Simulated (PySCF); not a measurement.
C4O4, charge −2, SMILES `O=C1C(=O)C([O-])=C1[O-]`.

PySCF calculation, PBE0/6-31+G*, gas phase; geometry: GFN2-xTB. The highest occupied orbitals have positive energy: in the gas phase this ion holds its electrons only through the finite basis. This is a single-reference result, which may miss multireference character in this system. No frequency check shows the geometry to be a minimum.

Cartesian coordinates (Å):

```
O1       1.6263    1.6264    0.0000
C2       0.7330    0.7331    0.0000
C3      -0.7331    0.7330    0.0000
O4      -1.6264    1.6262    0.0000
C5      -0.7330   -0.7331    0.0000
O6      -1.6263   -1.6264    0.0000
C7       0.7331   -0.7330    0.0000
O8       1.6264   -1.6263    0.0000
```

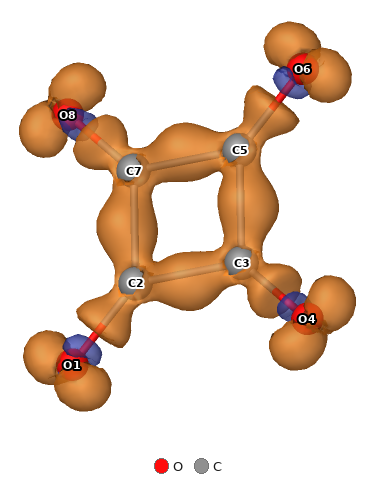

Deformation density (molecule less spherical, spin-averaged free atoms at the same positions), surfaces at ±0.23 e/Å³; orange: gain, blue: loss.

Question: Describe the bonding that the map shows.

Answer: C2–C3, C3–C5, C2–C7 and C5–C7: +0.60 e/Å³ at the bond critical point (bond length 1.47 Å). O1–C2, C3–O4, C5–O6 and C7–O8: +0.47 e/Å³ at the bond critical point (bond length 1.26 Å). In all, 3.4 electrons gather in the regions of gain relative to the promolecule of neutral atoms (this includes the anion's extra charge).

Question: Where do the Hirshfeld charges lie?

Answer: The highest Hirshfeld charge is on C2, C3, C5 and C7 (−0.02 e), the lowest on O1, O4, O6 and O8 (−0.48 e).

```
atom  charge (e)
  O1       −0.48
  C2       −0.02
  C3       −0.02
  O4       −0.48
  C5       −0.02
  O6       −0.48
  C7       −0.02
  O8       −0.48
```

The PySCF run behind this (8 atoms in its input) took 17 s (wall time) on one thread of Arm Neoverse V2. The host was shared with other jobs, which can slow a run.
